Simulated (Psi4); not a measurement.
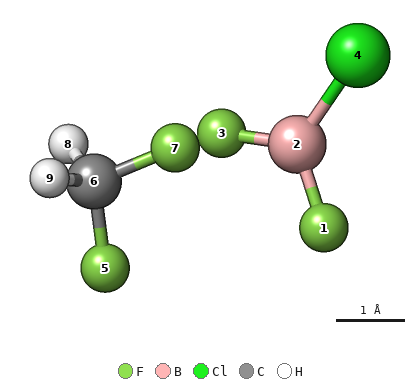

**Figure 1.** The structure (ball-and-stick view, seen at a tilt; atoms are numbered from 1 in the order of the input).

## Interaction calculation, with input and output: CH2BClF4 (part 1 of 2)

CH2BClF4, SMILES FB(F)Cl.FCF, computed with SAPT0/def2-SVPD, RHF (Psi4 1.11).

The geometry comes from this level: GFN2-xTB.

### Log
```
Psi4 1.11 release

   => Loading Basis Set <=

    Name: DEF2-SVPD
    Role: ORBITAL
    Keyword: BASIS

   => Loading Basis Set <=

    Name: DEF2-SVPD
    Role: ORBITAL
    Keyword: BASIS

  //>>>>>>>>>>>>>>>>>>>>>>>>>>>>>>>>>>>//
  //              Dimer HF             //
  //<<<<<<<<<<<<<<<<<<<<<<<<<<<<<<<<<<<//

   => Loading Basis Set <=

    Name: DEF2-SVPD
    Role: ORBITAL
    Keyword: BASIS

         ---------------------------------------------------------
                                   SCF
                              RHF Reference
                        1 Threads,   1525 MiB Core
         ---------------------------------------------------------

  ==> Geometry <==

    Molecular point group: c1
    Full point group: C1

    Geometry (in Angstrom), charge = 0, multiplicity = 1:

       Center              X                  Y                   Z               Mass
    ------------   -----------------  -----------------  -----------------  -----------------
         F            1.254960000000    -1.855940000000    -0.771920000000    18.998403162730
         B            1.611840000000    -0.596710000000    -0.842740000000    11.009305360000
         F            0.829360000000     0.183300000000    -1.560220000000    18.998403162730
         CL           3.024150000000    -0.011700000000    -0.114690000000    34.968852682000
         F           -1.904330000000    -0.628260000000     0.208020000000    18.998403162730
         C           -1.381530000000     0.523010000000     0.655620000000    12.000000000000
         F           -0.136340000000     0.265200000000     1.110860000000    18.998403162730
         H           -1.308920000000     1.232260000000    -0.179070000000     1.007825032230
         H           -1.989180000000     0.888850000000     1.494160000000     1.007825032230

  Running in c1 symmetry.

  Rotational constants: A =      0.10894  B =      0.02964  C =      0.02723 [cm^-1]
  Rotational constants: A =   3265.89562  B =    888.48498  C =    816.46901 [MHz]
  Nuclear repulsion =  373.071095985689340

  Charge       = 0
  Multiplicity = 1
  Electrons    = 66
  Nalpha       = 33
  Nbeta        = 33

  ==> Algorithm <==

  SCF Algorithm Type is DF.
  DIIS enabled.
  MOM disabled.
  Fractional occupation disabled.
  Guess Type is SAD.
  Energy threshold   = 1.00e-08
  Density threshold  = 1.00e-08
  Integral threshold = 1.00e-12

  ==> Primary Basis <==

  Basis Set: DEF2-SVPD
    Blend: DEF2-SVPD
    Number of shells: 71
    Number of basis functions: 175
    Number of Cartesian functions: 189
    Spherical Harmonics?: true
    Max angular momentum: 2

   => Loading Basis Set <=

    Name: (DEF2-SVPD AUX)
    Role: JKFIT
    Keyword: DF_BASIS_SCF

  ==> Integral Setup <==

  DFHelper Memory: AOs need 0.146 GiB; user supplied 1.118 GiB.
  SCF_SUBTYPE=INCORE selected. In-core MEM_DF algorithm will be used.
  Using in-core AOs.

  ==> MemDFJK: Density-Fitted J/K Matrices <==

    J tasked:                   Yes
    K tasked:                   Yes
    wK tasked:                   No
    Memory [MiB]:              1144
    Algorithm:                 Core
    Schwarz Cutoff:           1E-12
    Mask sparsity (%):       3.3176
    Fitting Condition:        1E-10

   => Auxiliary Basis Set <=

  Basis Set: (DEF2-SVPD AUX)
    Blend: DEF2-UNIVERSAL-JKFIT
    Number of shells: 200
    Number of basis functions: 622
    Number of Cartesian functions: 745
    Spherical Harmonics?: true
    Max angular momentum: 4

  Minimum eigenvalue in the overlap matrix is 3.1029194490E-04.
  Reciprocal condition number of the overlap matrix is 3.5979447046E-05.
    Using symmetric orthogonalization.

  ==> Pre-Iterations <==

  SCF Guess: Superposition of Atomic Densities via on-the-fly atomic UHF (no occupation information).

   -------------------------
    Irrep   Nso     Nmo
   -------------------------
     A        175     175
   -------------------------
    Total     175     175
   -------------------------

  ==> Iterations <==

                           Total Energy        Delta E     RMS |[F,P]|

   @DF-RHF iter SAD:  -919.59572053250304   -9.19596e+02   0.00000e+00
   @DF-RHF iter   1:  -920.54121225759286   -9.45492e-01   3.04405e-03 ADIIS/DIIS
   @DF-RHF iter   2:  -920.62061210274351   -7.93998e-02   1.74053e-03 ADIIS/DIIS
   @DF-RHF iter   3:  -920.64973393042260   -2.91218e-02   2.05415e-04 ADIIS/DIIS
   @DF-RHF iter   4:  -920.65068508809065   -9.51158e-04   4.99199e-05 DIIS
   @DF-RHF iter   5:  -920.65075102111814   -6.59330e-05   1.49291e-05 DIIS
   @DF-RHF iter   6:  -920.65075936623543   -8.34512e-06   4.27366e-06 DIIS
   @DF-RHF iter   7:  -920.65075993566950   -5.69434e-07   1.49504e-06 DIIS
   @DF-RHF iter   8:  -920.65075998740235   -5.17329e-08   3.84195e-07 DIIS
   @DF-RHF iter   9:  -920.65075999234000   -4.93765e-09   1.02350e-07 DIIS
   @DF-RHF iter  10:  -920.65075999271414   -3.74143e-10   2.96064e-08 DIIS
   @DF-RHF iter  11:  -920.65075999273586   -2.17142e-11   6.99209e-09 DIIS
  Energy and wave function converged.

  ==> Post-Iterations <==

    Orbital Energies [Eh]
    ---------------------

    Doubly Occupied:

       1A   -104.829269     2A    -26.329974     3A    -26.329507
       4A    -26.326388     5A    -26.321806     6A    -11.425798
       7A    -10.591512     8A     -8.066558     9A     -8.063885
      10A     -8.063493    11A     -7.785646    12A     -1.660390
      13A     -1.644153    14A     -1.608477    15A     -1.593712
      16A     -1.150426    17A     -0.971382    18A     -0.836968
      19A     -0.798899    20A     -0.789752    21A     -0.788218
      22A     -0.777952    23A     -0.748444    24A     -0.736987
      25A     -0.685681    26A     -0.676690    27A     -0.670255
      28A     -0.649816    29A     -0.635895    30A     -0.602143
      31A     -0.545693    32A     -0.506134    33A     -0.496069

    Virtual:

      34A      0.072977    35A      0.099665    36A      0.115884
      37A      0.118737    38A      0.133537    39A      0.148001
      40A      0.153463    41A      0.156450    42A      0.184981
      43A      0.190875    44A      0.208000    45A      0.211123
      46A      0.227344    47A      0.236630    48A      0.241964
      49A      0.258236    50A      0.279152    51A      0.279860
      52A      0.287137    53A      0.301230    54A      0.309202
      55A      0.327093    56A      0.332145    57A      0.348337
      58A      0.365380    59A      0.372312    60A      0.377510
      61A      0.392820    62A      0.399019    63A      0.410732
      64A      0.419962    65A      0.427730    66A      0.434975
      67A      0.451478    68A      0.459986    69A      0.467709
      70A      0.480838    71A      0.483544    72A      0.499213
      73A      0.513261    74A      0.533590    75A      0.546840
      76A      0.554039    77A      0.568176    78A      0.577876
      79A      0.599248    80A      0.602610    81A      0.613545
      82A      0.621139    83A      0.640568    84A      0.657965
      85A      0.680411    86A      0.701710    87A      0.714270
      88A      0.744922    89A      0.782750    90A      0.800555
      91A      0.818157    92A      0.840569    93A      0.852610
      94A      0.860475    95A      0.884628    96A      0.908915
      97A      0.916098    98A      0.937036    99A      0.959637
     100A      0.963969   101A      0.972519   102A      0.990677
     103A      0.998261   104A      1.007586   105A      1.054155
     106A      1.130078   107A      1.135717   108A      1.171925
     109A      1.195392   110A      1.210761   111A      1.226639
     112A      1.236770   113A      1.242727   114A      1.257408
     115A      1.273915   116A      1.287967   117A      1.292283
     118A      1.321505   119A      1.354230   120A      1.449412
     121A      1.507893   122A      1.589866   123A      1.654605
     124A      1.687179   125A      1.746533   126A      1.773769
     127A      1.799227   128A      1.819962   129A      1.886811
     130A      1.911666   131A      1.964411   132A      1.973575
     133A      1.990746   134A      2.012048   135A      2.030110
     136A      2.050007   137A      2.106586   138A      2.121351
     139A      2.144988   140A      2.166250   141A      2.184427
     142A      2.229697   143A      2.306122   144A      2.360451
     145A      2.375261   146A      2.415675   147A      2.472043
     148A      2.527537   149A      2.563970   150A      2.622993
     151A      2.653888   152A      2.673764   153A      2.706512
     154A      3.179048   155A      3.323896   156A      3.697320
     157A      3.701626   158A      3.705799   159A      3.720443
     160A      3.730939   161A      3.759418   162A      3.762086
     163A      3.770605   164A      3.786103   165A      3.811896
     166A      3.845762   167A      3.856276   168A      3.886401
     169A      3.967944   170A      4.056137   171A      4.117248
     172A      4.245653   173A      4.264630   174A      4.348606
     175A      4.388321

    Final Occupation by Irrep:
              A
    DOCC [    33 ]
    NA   [    33 ]
    NB   [    33 ]

  @DF-RHF Final Energy:  -920.65075999273586

   => Energetics <=

    Nuclear Repulsion Energy =            373.0710959856893396
    One-Electron Energy =               -2020.0277635971835934
    Two-Electron Energy =                 726.3059076187582832
    Total Energy =                       -920.6507599927358569

Computation Completed

Properties will be evaluated at   0.000000,   0.000000,   0.000000 [a0]

Properties computed using the SCF density matrix

 Multipole Moments:

 ------------------------------------------------------------------------------------
     Multipole            Electronic (a.u.)      Nuclear  (a.u.)        Total (a.u.)
 ------------------------------------------------------------------------------------

 L = 1.  Multiply by 2.5417464519 to convert [e a0] to [Debye]
 Dipole X            :        -91.5242306           91.2271334           -0.2970972
 Dipole Y            :         31.5521593          -30.6978072            0.8543520
 Dipole Z            :         19.1516745          -18.9614364            0.1902381
 Magnitude           :                                                    0.9243239

 ------------------------------------------------------------------------------------

	total time  =          5 seconds =       0.08 minutes

  //>>>>>>>>>>>>>>>>>>>>>>>>>>>>>>>>>>>//
  //            Monomer A HF           //
  //<<<<<<<<<<<<<<<<<<<<<<<<<<<<<<<<<<<//

  ==> Geometry <==

    Molecular point group: c1
    Full point group: C1

    Geometry (in Angstrom), charge = 0, multiplicity = 1:

       Center              X                  Y                   Z               Mass
    ------------   -----------------  -----------------  -----------------  -----------------
         F            1.254960000000    -1.855940000000    -0.771920000000    18.998403162730
         B            1.611840000000    -0.596710000000    -0.842740000000    11.009305360000
         F            0.829360000000     0.183300000000    -1.560220000000    18.998403162730
         CL           3.024150000000    -0.011700000000    -0.114690000000    34.968852682000
      Gh(F)          -1.904330000000    -0.628260000000     0.208020000000    18.998403162730
      Gh(C)          -1.381530000000     0.523010000000     0.655620000000    12.000000000000
      Gh(F)          -0.136340000000     0.265200000000     1.110860000000    18.998403162730
      Gh(H)          -1.308920000000     1.232260000000    -0.179070000000     1.007825032230
      Gh(H)          -1.989180000000     0.888850000000     1.494160000000     1.007825032230

  Running in c1 symmetry.

  Rotational constants: A =      0.10894  B =      0.02964  C =      0.02723 [cm^-1]
  Rotational constants: A =   3265.89562  B =    888.48498  C =    816.46901 [MHz]
  Nuclear repulsion =  143.458553750453518

  Charge       = 0
  Multiplicity = 1
  Electrons    = 40
  Nalpha       = 20
  Nbeta        = 20

  ==> Iterations <==

                           Total Energy        Delta E     RMS |[F,P]|

   @DF-RHF iter SAD:  -682.33915801456976   -6.82339e+02   0.00000e+00
   @DF-RHF iter   1:  -682.86047761529392   -5.21320e-01   2.34051e-03 ADIIS/DIIS
   @DF-RHF iter   2:  -682.90231750668795   -4.18399e-02   1.41299e-03 ADIIS/DIIS
   @DF-RHF iter   3:  -682.92133935225684   -1.90218e-02   1.23725e-04 ADIIS/DIIS
   @DF-RHF iter   4:  -682.92178957358828   -4.50221e-04   3.70301e-05 DIIS
   @DF-RHF iter   5:  -682.92183355985924   -4.39863e-05   1.07174e-05 DIIS
   @DF-RHF iter   6:  -682.92183837454684   -4.81469e-06   2.32525e-06 DIIS
   @DF-RHF iter   7:  -682.92183860286582   -2.28319e-07   6.48377e-07 DIIS
   @DF-RHF iter   8:  -682.92183861940521   -1.65394e-08   2.34312e-07 DIIS
   @DF-RHF iter   9:  -682.92183862109027   -1.68507e-09   8.41097e-08 DIIS
   @DF-RHF iter  10:  -682.92183862127933   -1.89061e-10   1.81301e-08 DIIS
   @DF-RHF iter  11:  -682.92183862128866   -9.32232e-12   4.15594e-09 DIIS
  Energy and wave function converged.

  ==> Post-Iterations <==

    Final Occupation by Irrep:
              A
    DOCC [    20 ]
    NA   [    20 ]
    NB   [    20 ]

  @DF-RHF Final Energy:  -682.92183862128866

   => Energetics <=

    Nuclear Repulsion Energy =            143.4585537504535182
    One-Electron Energy =               -1231.3533509048929773
    Two-Electron Energy =                 404.9729585331507451
    Total Energy =                       -682.9218386212886571

Computation Completed

Properties will be evaluated at   0.000000,   0.000000,   0.000000 [a0]

Properties computed using the SCF density matrix

 Multipole Moments:

 ------------------------------------------------------------------------------------
     Multipole            Electronic (a.u.)      Nuclear  (a.u.)        Total (a.u.)
 ------------------------------------------------------------------------------------

 L = 1.  Multiply by 2.5417464519 to convert [e a0] to [Debye]
 Dipole X            :       -147.6189821          147.8306859            0.2117038
 Dipole Y            :         34.5481304          -34.4614425            0.0866879
 Dipole Z            :         51.4612771          -51.3111477            0.1501294
 Magnitude           :                                                    0.2736277
```

The Psi4 run behind this (9 atoms in its input) took 22 s (wall time) on one thread of AMD EPYC 7R43 (Zen 3). The command was `psi4 job.dat job.out -n 1`. The host was shared, so the time is rough.
